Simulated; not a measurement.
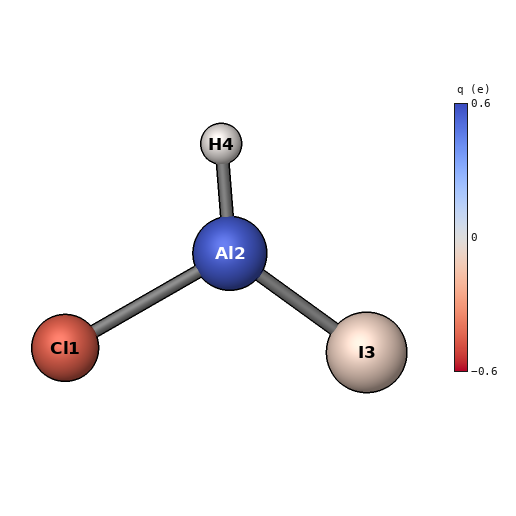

Atoms are coloured by their Mulliken charges. Geometry: relaxed with PBE0-D4/def2-TZVP with one coordinate held away from its value at the minimum. Properties computed with RKS PBE0-D4/def2-TZVP, core potentials on I.

List the Mulliken charges.

| atom | value (e) |
| --- | --- |
| Cl1 | −0.45 |
| Al2 | 0.56 |
| I3 | −0.09 |
| H4 | −0.02 |

Mulliken values depend strongly on the basis set and can even reverse the polarity of a bond.

Timing: the run behind this (4 atoms in its input) took 6 s of wall time on 2 threads (processor not recorded). The program was a development build.
